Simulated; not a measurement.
CH2ClFMg

```xyz
6

F    -0.7415    1.7061    0.4872
C     0.3241    0.8729    0.4382
Mg   -1.2210   -3.8914   -1.8932
Cl   -0.1305   -0.6700   -0.3046
H     1.1033    1.3190   -0.1786
H     0.6656    0.6634    1.4511
```

Geometry: PBE0-D4/def2-TZVP; at this geometry the atoms fall into two loosely joined parts.

Level of theory: RKS PBE0-D4/def2-TZVPP.

> What can the converged electron density and electron localisation function tell about the bonding?

Mg3···Cl4 (3.75 Å): the density falls to about 0.03 e/Å³ on the way; the ELF dips to about 0.05 between them: a weak contact between the two molecules.
C–F (1.35 Å): the density is about 2.2 e/Å³ at the midpoint, with its minimum of 1.8 e/Å³ about 0.5 Å from C; the ELF peaks at about 0.85 between the atoms, as expected for a polar covalent bond.
C–Cl (1.77 Å): ρ at the midpoint is about 1.4 e/Å³; the ELF peaks at about 0.90 between the atoms (a shared electron pair).

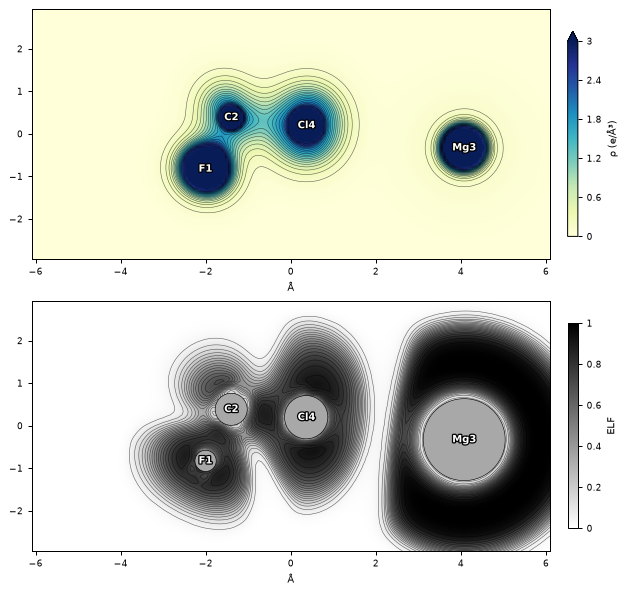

Computed electron density and electron localisation function on the plane of atoms F1, C2 and Cl4, in this order. Grey discs cover the atomic cores in the ELF map. 

Timing: the PBE0-D4/def2-TZVPP run behind this (6 atoms in its input) took 2.5 s of wall time on 2 threads of Arm Neoverse V2. Command: `dft run in.yaml --threads 2 --pin off --events-out ev --progress --plain --max-ram 4352MiB`. The host was shared, so the time is rough. The program was a development build.
